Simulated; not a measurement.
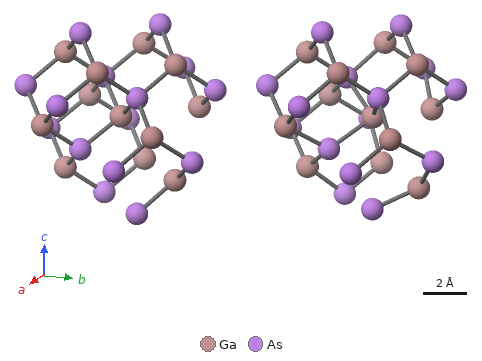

Two geometries of a defect cell of composition Ga$_{31}$As$_{31}$, drawn at one scale. One is the start of a relaxation, the other its converged end. Style: ball-and-stick. Shown: the atoms within 5.0 Å of the atom that moves most (axes of the cell of the calculation (origin shifted)), slightly off an axis.

The calculation used DFT, PBEsol, PAW, plane waves. (plane-wave cutoff 420 eV; k-point mesh 1 × 1 × 1; mesh shifted by (0.25, 0.25, 0.25); no spin polarisation; atoms relaxed in a fixed cell; force threshold 0.03 eV/Å; at most 80 steps)

### Which one is relaxed?

The right one is the relaxed one. The energy falls by 1.546 eV per cell of the calculation in 12 geometry steps. Largest force component: 0.89 eV/Å at the start, 0.025 eV/Å at the end. The atom that moves furthest is a Ga atom (0.56 Å roughly along [−3 3 −1]). By element the largest moves are Ga 0.56 Å, As 0.50 Å. The cell stays as it was. Near-neighbour distances that change, for instance: As–Ga 2.392 → 2.555 Å, As–Ga 2.475 → 2.605 Å, As–Ga 2.479 → 2.399 Å, As–Ga 2.419 → 2.488 Å. Among the angles between lasting bonds that change: As–Ga–As 110.6° → 95.8°, Ga–As–Ga 111.7° → 100.4°, Ga–As–Ga 109.3° → 120.3°.

Time and hardware: the PBEsol relaxation behind this (62 atoms in its input) took 13 s of wall time on one NVIDIA GB200 GPU, with 8 threads of Arm Neoverse V2. Launch command: `dft run in.yaml --threads 8 --pin off --max-ram 118750MiB --runs-dir r --events-out ev --progress --plain --backend cuda --devices 0, --max-vram 170GiB`. The host was shared, and the program was a development build.
